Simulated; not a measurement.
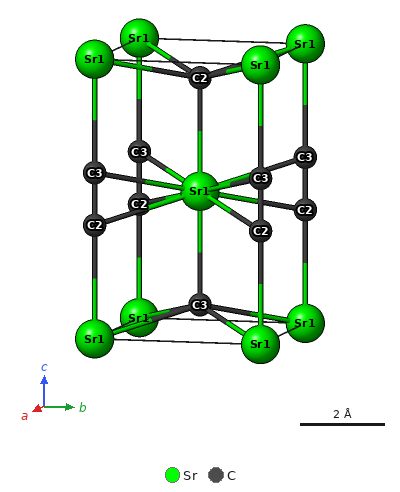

**Figure 1.** The starting structure (ball-and-stick view of the cell 2 times as large as that of the calculation, set on its symmetry axes, seen slightly off an axis; atoms are numbered from 1 in the order of the input). An atom can appear more than once, as a periodic image.

# Geometry relaxation, with input and output: SrC2 (part 1 of 2)

The run: geometry relaxation of SrC2 (3 atoms in the cell). Method and program: DFT PBEsol, scalar-relativistic, plane waves, PAW, no spin polarisation.

Figures and captions count atoms from 1; the log counts them from 0 in places.

### Input file
```yaml
crystal:
  lattice:
    - [-2.0658294009, 2.0658294009, 3.3881726422]
    - [2.0658294009, -2.0658294009, 3.3881726422]
    - [2.0658294009, 2.0658294009, -3.3881726422]
  atoms:
    - { symbol: Sr, position: [0.0, 0.0, 0.0] }
    - { symbol: C, position: [0.406, 0.406, 0.0] }
    - { symbol: C, position: [0.594, 0.594, 0.0] }
basis:
  ecutwfc: 420
  ecutrho_ratio: 4
kpoints:
  mp_grid: { grid: [12, 12, 12] }
hamiltonian:
  xc: pbesol
scf:
  occupations: { method: gaussian, width: 0.05 }
output:
  forces: true
  stress: true
  eigenvalues: true
relax:
  f_tol: 0.01
  max_steps: 60
  cell: { stress_tol: 0.04 }
```

Hardware: 8 threads of Arm Neoverse V2, 24 GiB of memory available, shared host.

Command:
```bash
dft run input.yaml --threads 8 --pin off --max-ram 15360MiB --backend cpu --events-out ev --progress --plain --runs-dir out
```

### Output
```
Engine: dft, aarch64-unknown-linux-gnu
Pseudopotentials: kind: paw
Pseudopotential: Sr, paw, valence charge 10, recommended cutoff 420 eV (normal), Sr.paw
Pseudopotential: C, paw, valence charge 4, recommended cutoff 420 eV (normal), C.paw
Functional definition: PBEsol
  exchange = pbesol_x
  correlation = pbesol_c
Crystal: 3 atoms, lattice volume = 57.838 Å³
Basis set: ecut = 420 eV, 1159 PW (Γ), exchange–correlation on 60×60×60 points (8 copies of the dense FFT grid, shifted against one another)
Bands: 13, of which v1, the nominal top of the filled ones, is band 9 counted from 1 (8 counted from 0)
Symmetry: 16 space group operations
Space group: I4/mmm (ITA 139), of the structure as read, at distance tolerance 3.9e-5 Å
k-points: 163 of 1728
Non-local potential: Sr, projectors of the file, l = 0: 3, l = 1: 2, l = 2: 2
Non-local potential: C, projectors of the file, l = 0: 2, l = 1: 2, l = 2: 1
PAW form: soft (Blöchl's): semilocal exchange-correlation on the pseudo side does not see the compensation charge
PAW frozen core: Sr, regenerated for the run's functional, and the local potential with it (the file was generated under x = pbe(κ = 0.804, μ = 0.2195149727645171), c = pbe(β = 0.06672455060314922))
PAW frozen core: C, regenerated for the run's functional, and the local potential with it (the file was generated under x = pbe(κ = 0.804, μ = 0.2195149727645171), c = pbe(β = 0.06672455060314922))
PAW one-centre angular grid: Sr, 110 points (default); XC on 64 Gauss nodes
PAW one-centre angular grid: C, 110 points (default); XC on 64 Gauss nodes
Initial density: superposition of atomic densities (neutral atoms: chi_scale 0, normalization atom), corrected by the library's trained network
Initial wavefunctions: pseudopotential atomic-orbital guess
Functional: x = pbesol(κ = 0.804, μ = 0.12345679012345678), c = pbesol(β = 0.046)
SCF iter   1: F=—  HF=-3985.292125 eV  |F-HF|=—  |Δ(HF+E_count)|=         —  Δρ=4.97e-3  dr2=1.78e-2  ethr=1.77e-3  ⟨swp⟩=7.3  Hψ=15184  notcnv=0
preconditioner: auto → none  [insulator: Δε(μ)=1.453 eV  Ē_g=13.621 eV  σ=0.050 eV  W_gap=1.00  n_scr=14 (ndim 8)  ℏωp=19.5 eV  f_vac=0.000  D(μ)=0.00/eV (n_scr^D=0)  ε∞_Penn≈3.1]
SCF iter   2: F=—  HF=-3985.288473 eV  |F-HF|=—  |Δ(HF+E_count)|=   3.65e-3  Δρ=1.42e-3  dr2=1.13e-3  ethr=9.90e-5  ⟨swp⟩=2.1  Hψ=4560  notcnv=0
SCF iter   3: F=—  HF=-3985.288649 eV  |F-HF|=—  |Δ(HF+E_count)|=   1.77e-4  Δρ=3.36e-4  dr2=2.79e-5  ethr=6.27e-6  ⟨swp⟩=2.0  Hψ=2770  notcnv=0
SCF iter   4: F=—  HF=-3985.288694 eV  |F-HF|=—  |Δ(HF+E_count)|=   4.47e-5  Δρ=9.23e-5  dr2=7.82e-6  ethr=1.55e-7  ⟨swp⟩=2.0  Hψ=3449  notcnv=0
SCF iter   5: F=—  HF=-3985.288692 eV  |F-HF|=—  |Δ(HF+E_count)|=   1.93e-6  Δρ=1.46e-5  dr2=1.05e-7  ethr=4.34e-8  ⟨swp⟩=2.7  Hψ=3252  notcnv=0
SCF iter   6: F=-3985.288692 eV  HF=-3985.288692 eV  |F-HF|=8.79e-10  |Δ(HF+E_count)|=   4.76e-8  Δρ=2.27e-6  dr2=2.53e-9  ethr=5.56e-10  ⟨swp⟩=6.9  Hψ=10833  notcnv=0
SCF 1 converged in 6 iterations: F = -3985.288692 eV  dr2 = 2.53e-9
  greatest PAW one-centre occupation: 0.987 electrons in one spin orbital (limit 2), on the Sr atom at site 0 (counted from 0), in its partial waves of l = 0
relax step   1: F+E_penalty+E_count = -3985.28869216 eV  Δ(F+E_penalty+E_count) = +0.000e0 eV  max|allowed force component| = 9.123e-1 eV/Å  Δτ_max = 0.0000 Å  P = -2.899 GPa  Ω = 57.838 Å³  (6 SCF iters, dr2 threshold 1.00e-7 eV, accepted)
Crystal: 3 atoms, lattice volume = 52.671 Å³
Basis set: ecut = 420 eV, 1023 PW (Γ), exchange–correlation on 60×60×60 points (8 copies of the dense FFT grid, shifted against one another)
Initial density: handed on by an earlier stage of this run
Initial wavefunctions: those handed on with the density
iter 1 solved again at ethr=2.40e-4 eV; its pass at ethr=3.10e-3 eV (dr2=4.31e-2 eV) is discarded
SCF iter   1: F=—  HF=-3985.306279 eV  |F-HF|=—  |Δ(HF+E_count)|=         —  Δρ=8.11e-3  dr2=4.29e-2  ethr=2.40e-4  ⟨swp⟩=1.1  Hψ=16500  notcnv=0
preconditioner: auto → none  [insulator: Δε(μ)=1.343 eV  Ē_g=13.862 eV  σ=0.050 eV  W_gap=1.00  n_scr=14 (ndim 8)  ℏωp=20.5 eV  f_vac=0.000  D(μ)=0.00/eV (n_scr^D=0)  ε∞_Penn≈3.2]
SCF iter   2: F=—  HF=-3985.292747 eV  |F-HF|=—  |Δ(HF+E_count)|=   1.35e-2  Δρ=1.96e-3  dr2=1.62e-3  ethr=2.38e-4  ⟨swp⟩=2.0  Hψ=3472  notcnv=0
SCF iter   3: F=—  HF=-3985.292569 eV  |F-HF|=—  |Δ(HF+E_count)|=   1.78e-4  Δρ=7.14e-4  dr2=1.71e-4  ethr=9.02e-6  ⟨swp⟩=2.8  Hψ=3516  notcnv=0
SCF iter   4: F=—  HF=-3985.292591 eV  |F-HF|=—  |Δ(HF+E_count)|=   2.20e-5  Δρ=8.18e-5  dr2=2.32e-6  ethr=9.49e-7  ⟨swp⟩=2.1  Hψ=3123  notcnv=0
iter 5 did not close the SCF: its close was put off for the readings that it lacked (scf_convergence_deferred on its scf_iter line)
SCF iter   5: F=-3985.292594 eV  HF=-3985.292594 eV  |F-HF|=8.31e-8  |Δ(HF+E_count)|=   2.24e-6  Δρ=2.20e-5  dr2=1.31e-7  ethr=1.29e-8  ⟨swp⟩=2.3  Hψ=3442  notcnv=0
SCF iter   6: F=-3985.292594 eV  HF=-3985.292594 eV  |F-HF|=3.77e-9  |Δ(HF+E_count)|=   1.05e-7  Δρ=4.14e-6  dr2=5.66e-9  ethr=7.27e-10  ⟨swp⟩=4.1  Hψ=10056  notcnv=0
the search or the solves at the SCF's close seem to have found levels that the self-consistency loop had missed (the run counts 1). By its estimate they hold under 1e-12 electrons; where the run keeps them, the occupations were computed again with them
SCF 2 converged in 6 iterations: F = -3985.292594 eV  dr2 = 5.66e-9
relax step   2: F+E_penalty+E_count = -3985.29259383 eV  Δ(F+E_penalty+E_count) = -3.902e-3 eV  max|allowed force component| = 4.046e-1 eV/Å  Δτ_max = 0.0044 Å  P = +2.499 GPa  Ω = 52.671 Å³  energy of the carried Pulay correction = +5.878e-3 eV  (6 SCF iters, dr2 threshold 3.00e-7 eV, rejected (line search))
Crystal: 3 atoms, lattice volume = 57.636 Å³
iter 1 solved again at ethr=7.61e-5 eV; its pass at ethr=3.10e-3 eV (dr2=1.37e-2 eV) is discarded
SCF iter   1: F=—  HF=-3985.292094 eV  |F-HF|=—  |Δ(HF+E_count)|=         —  Δρ=4.84e-3  dr2=1.35e-2  ethr=7.61e-5  ⟨swp⟩=2.0  Hψ=17201  notcnv=0
preconditioner: auto → none  [insulator: Δε(μ)=1.585 eV  Ē_g=13.702 eV  σ=0.050 eV  W_gap=1.00  n_scr=14 (ndim 8)  ℏωp=19.6 eV  f_vac=0.002  D(μ)=0.00/eV (n_scr^D=0)  ε∞_Penn≈3.0]
SCF iter   2: F=—  HF=-3985.289844 eV  |F-HF|=—  |Δ(HF+E_count)|=   2.25e-3  Δρ=2.02e-3  dr2=1.47e-3  ethr=7.49e-5  ⟨swp⟩=2.0  Hψ=3084  notcnv=0
SCF iter   3: F=—  HF=-3985.289985 eV  |F-HF|=—  |Δ(HF+E_count)|=   1.41e-4  Δρ=5.24e-4  dr2=1.15e-4  ethr=8.17e-6  ⟨swp⟩=2.2  Hψ=3246  notcnv=0
SCF iter   4: F=—  HF=-3985.290013 eV  |F-HF|=—  |Δ(HF+E_count)|=   2.80e-5  Δρ=5.03e-5  dr2=8.22e-7  ethr=6.38e-7  ⟨swp⟩=2.0  Hψ=2787  notcnv=0
SCF iter   5: F=—  HF=-3985.290013 eV  |F-HF|=—  |Δ(HF+E_count)|=   7.61e-8  Δρ=1.39e-5  dr2=6.55e-8  ethr=4.57e-9  ⟨swp⟩=2.4  Hψ=3676  notcnv=0
SCF iter   6: F=—  HF=-3985.290013 eV  |F-HF|=—  |Δ(HF+E_count)|=   9.34e-8  Δρ=1.90e-6  dr2=1.21e-9  ethr=3.64e-10  ⟨swp⟩=2.5  Hψ=3503  notcnv=0
SCF iter   7: F=—  HF=-3985.290013 eV  |F-HF|=—  |Δ(HF+E_count)|=  2.86e-10  Δρ=4.77e-7  dr2=4.96e-11  ethr=6.73e-12  ⟨swp⟩=2.6  Hψ=3760  notcnv=0
SCF iter   8: F=-3985.290013 eV  HF=-3985.290013 eV  |F-HF|=3.18e-12  |Δ(HF+E_count)|=  1.23e-11  Δρ=8.82e-8  dr2=3.77e-12  ethr=1.00e-12  ⟨swp⟩=7.1  Hψ=10650  notcnv=0
SCF 3 converged in 8 iterations: F = -3985.290013 eV  dr2 = 3.77e-12
relax step   3: F+E_penalty+E_count = -3985.29001276 eV  Δ(F+E_penalty+E_count) = -1.321e-3 eV  max|allowed force component| = 1.005e0 eV/Å  Δτ_max = 0.0108 Å  P = -0.719 GPa  Ω = 57.636 Å³  energy of the carried Pulay correction = +2.195e-4 eV  (8 SCF iters, accepted)
Crystal: 3 atoms, lattice volume = 55.586 Å³
Basis set: ecut = 420 eV, 1079 PW (Γ), exchange–correlation on 60×60×60 points (8 copies of the dense FFT grid, shifted against one another)
iter 1 solved again at ethr=5.97e-6 eV; its pass at ethr=3.10e-3 eV (dr2=1.07e-3 eV) is discarded
SCF iter   1: F=—  HF=-3985.313821 eV  |F-HF|=—  |Δ(HF+E_count)|=         —  Δρ=1.94e-3  dr2=1.12e-3  ethr=5.97e-6  ⟨swp⟩=2.2  Hψ=17529  notcnv=0
preconditioner: auto → none  [insulator: Δε(μ)=1.442 eV  Ē_g=13.749 eV  σ=0.050 eV  W_gap=1.00  n_scr=14 (ndim 8)  ℏωp=19.9 eV  f_vac=0.000  D(μ)=0.00/eV (n_scr^D=0)  ε∞_Penn≈3.1]
SCF iter   2: F=—  HF=-3985.313793 eV  |F-HF|=—  |Δ(HF+E_count)|=   2.87e-5  Δρ=9.63e-4  dr2=2.36e-4  ethr=5.97e-6  ⟨swp⟩=1.4  Hψ=2615  notcnv=0
SCF iter   3: F=—  HF=-3985.313838 eV  |F-HF|=—  |Δ(HF+E_count)|=   4.54e-5  Δρ=6.51e-5  dr2=1.14e-6  ethr=1.31e-6  ⟨swp⟩=2.1  Hψ=3261  notcnv=0
iter 4 did not close the SCF: its close was put off for the readings that it lacked (scf_convergence_deferred on its scf_iter line)
SCF iter   4: F=-3985.313839 eV  HF=-3985.313839 eV  |F-HF|=4.88e-9  |Δ(HF+E_count)|=   1.04e-6  Δρ=1.55e-5  dr2=1.27e-7  ethr=6.33e-9  ⟨swp⟩=2.0  Hψ=3582  notcnv=0
iter 5 did not close the SCF: its close was put off for the readings that it lacked (scf_convergence_deferred on its scf_iter line)
SCF iter   5: F=-3985.313839 eV  HF=-3985.313839 eV  |F-HF|=4.67e-9  |Δ(HF+E_count)|=   3.92e-8  Δρ=5.15e-6  dr2=1.27e-8  ethr=7.04e-10  ⟨swp⟩=2.5  Hψ=3311  notcnv=0
SCF iter   6: F=-3985.313839 eV  HF=-3985.313839 eV  |F-HF|=9.00e-11  |Δ(HF+E_count)|=  8.76e-10  Δρ=9.32e-7  dr2=3.80e-10  ethr=7.03e-11  ⟨swp⟩=2.4  Hψ=7133  notcnv=0
SCF 4 converged in 6 iterations: F = -3985.313839 eV  dr2 = 3.80e-10
relax step   4: F+E_penalty+E_count = -3985.31383920 eV  Δ(F+E_penalty+E_count) = -2.383e-2 eV  max|allowed force component| = 3.277e-2 eV/Å  Δτ_max = 0.0074 Å  P = -0.186 GPa  Ω = 55.586 Å³  energy of the carried Pulay correction = +2.495e-3 eV  (6 SCF iters, dr2 threshold 3.00e-7 eV, accepted)
Crystal: 3 atoms, lattice volume = 55.355 Å³
iter 1 solved again at ethr=8.79e-7 eV; its pass at ethr=3.10e-3 eV (dr2=1.58e-4 eV) is discarded
SCF iter   1: F=—  HF=-3985.314348 eV  |F-HF|=—  |Δ(HF+E_count)|=         —  Δρ=4.19e-4  dr2=1.31e-4  ethr=8.79e-7  ⟨swp⟩=3.0  Hψ=16254  notcnv=0
preconditioner: auto → none  [insulator: Δε(μ)=1.431 eV  Ē_g=13.756 eV  σ=0.050 eV  W_gap=1.00  n_scr=14 (ndim 8)  ℏωp=20.0 eV  f_vac=0.000  D(μ)=0.00/eV (n_scr^D=0)  ε∞_Penn≈3.1]
SCF iter   2: F=—  HF=-3985.314308 eV  |F-HF|=—  |Δ(HF+E_count)|=   3.99e-5  Δρ=9.47e-5  dr2=3.01e-6  ethr=7.26e-7  ⟨swp⟩=2.0  Hψ=2822  notcnv=0
SCF iter   3: F=—  HF=-3985.314308 eV  |F-HF|=—  |Δ(HF+E_count)|=   6.75e-8  Δρ=4.12e-5  dr2=4.09e-7  ethr=1.67e-8  ⟨swp⟩=2.9  Hψ=3526  notcnv=0
iter 4 did not close the SCF: its close was put off for the readings that it lacked (scf_convergence_deferred on its scf_iter line)
SCF iter   4: F=-3985.314308 eV  HF=-3985.314308 eV  |F-HF|=5.97e-9  |Δ(HF+E_count)|=   1.69e-7  Δρ=5.49e-6  dr2=6.77e-9  ethr=2.27e-9  ⟨swp⟩=2.3  Hψ=3058  notcnv=0
iter 5 did not close the SCF: its close was put off for the readings that it lacked (scf_convergence_deferred on its scf_iter line)
SCF iter   5: F=-3985.314308 eV  HF=-3985.314308 eV  |F-HF|=1.77e-10  |Δ(HF+E_count)|=   6.90e-9  Δρ=8.37e-7  dr2=2.00e-10  ethr=3.76e-11  ⟨swp⟩=2.4  Hψ=3255  notcnv=0
SCF iter   6: F=-3985.314308 eV  HF=-3985.314308 eV  |F-HF|=3.64e-12  |Δ(HF+E_count)|=  2.00e-10  Δρ=1.21e-7  dr2=5.49e-12  ethr=1.11e-12  ⟨swp⟩=1.0  Hψ=6257  notcnv=0
SCF 5 converged in 6 iterations: F = -3985.314308 eV  dr2 = 5.49e-12
relax step   5: F+E_penalty+E_count = -3985.31430784 eV  Δ(F+E_penalty+E_count) = -4.686e-4 eV  max|allowed force component| = 6.360e-3 eV/Å  Δτ_max = 0.0005 Å  P = +0.021 GPa  Ω = 55.355 Å³  energy of the carried Pulay correction = +2.758e-3 eV  (6 SCF iters, dr2 threshold 1.62e-7 eV, accepted)
Initial wavefunctions: pseudopotential atomic-orbital guess (no wavefunctions were taken with the density)
iter 1 solved again at ethr=2.25e-6 eV; its pass at ethr=3.10e-3 eV (dr2=4.05e-4 eV) is discarded
SCF iter   1: F=—  HF=-3985.312069 eV  |F-HF|=—  |Δ(HF+E_count)|=         —  Δρ=1.27e-4  dr2=1.40e-6  ethr=2.25e-6  ⟨swp⟩=4.4  Hψ=21790  notcnv=0
eigensolver tolerance schedule: the retry pair's looser diagonalisation over-reported the residual by 288.16 of it (diagonalisation noise at 0.26 of the residual, at the tolerance the schedule requests for it); recorded, not acted on — ethr = c·dr2/N_el stays at c = 1.0e-1
preconditioner: auto → none  [insulator: Δε(μ)=1.425 eV  Ē_g=13.754 eV  σ=0.050 eV  W_gap=1.00  n_scr=14 (ndim 8)  ℏωp=20.0 eV  f_vac=0.000  D(μ)=0.00/eV (n_scr^D=0)  ε∞_Penn≈3.1]
SCF iter   2: F=—  HF=-3985.312072 eV  |F-HF|=—  |Δ(HF+E_count)|=   2.76e-6  Δρ=6.19e-5  dr2=2.60e-7  ethr=7.78e-9  ⟨swp⟩=2.4  Hψ=3306  notcnv=0
SCF iter   3: F=—  HF=-3985.312073 eV  |F-HF|=—  |Δ(HF+E_count)|=   9.71e-7  Δρ=1.19e-5  dr2=1.70e-8  ethr=1.45e-9  ⟨swp⟩=2.0  Hψ=2811  notcnv=0
SCF iter   4: F=—  HF=-3985.312073 eV  |F-HF|=—  |Δ(HF+E_count)|=   3.57e-8  Δρ=9.25e-7  dr2=1.36e-10  ethr=9.44e-11  ⟨swp⟩=2.0  Hψ=2952  notcnv=0
iter 5 did not close the SCF: its close was put off for the readings that it lacked (scf_convergence_deferred on its scf_iter line)
SCF iter   5: F=-3985.312073 eV  HF=-3985.312073 eV  |F-HF|=2.73e-12  |Δ(HF+E_count)|=  2.54e-10  Δρ=1.16e-7  dr2=1.89e-12  ethr=1.00e-12  ⟨swp⟩=2.2  Hψ=3524  notcnv=0
SCF iter   6: F=-3985.312073 eV  HF=-3985.312073 eV  |F-HF|=1.82e-12  |Δ(HF+E_count)|=  3.18e-12  Δρ=1.73e-8  dr2=6.81e-14  ethr=1.00e-12  ⟨swp⟩=5.4  Hψ=10114  notcnv=0
SCF 6 converged in 6 iterations: F = -3985.312073 eV  dr2 = 6.81e-14
relax step   6: F+E_penalty+E_count = -3985.31207285 eV  Δ(F+E_penalty+E_count) = +2.235e-3 eV  max|allowed force component| = 4.320e-3 eV/Å  Δτ_max = 0.0000 Å  P = -0.041 GPa  Ω = 55.355 Å³  stress off target by 5.16e-2 GPa  SCF on the basis re-selected at this cell (its energy is not comparable with the rows above)  (6 SCF iters)
basis re-selected at this cell: Δ(F+E_penalty+E_count) = +2.235e-3 eV, ΔP = -0.061 GPa vs the last step (what re-selecting the basis moved, of the pressure what is left beyond the Pulay correction that the steps carried, after the strain that the cell walked since its last selection, with what the two solves' SCF thresholds leave and, on support functions, any second-order correction that the steps lacked; it is no measure of the basis error at this ecutwfc). This SCF's stress stands 5.16e-2 GPa from its target on what of the cell is left free (relax.cell.stress_tol is 4.00e-2 GPa) and its largest allowed force component is 4.32e-3 eV/Å (relax.f_tol is 1.00e-2 eV/Å): not within both, so this SCF does not close the relaxation
Crystal: 3 atoms, lattice volume = 55.313 Å³
iter 1 solved again at ethr=2.64e-8 eV; its pass at ethr=3.10e-3 eV (dr2=4.75e-6 eV) is discarded
```

Timing: the PBEsol cell relaxation behind this (3 atoms in its input) took 7.4 s (wall time) on 8 threads of Arm Neoverse V2. The machine was shared with other jobs. The program was a development build.
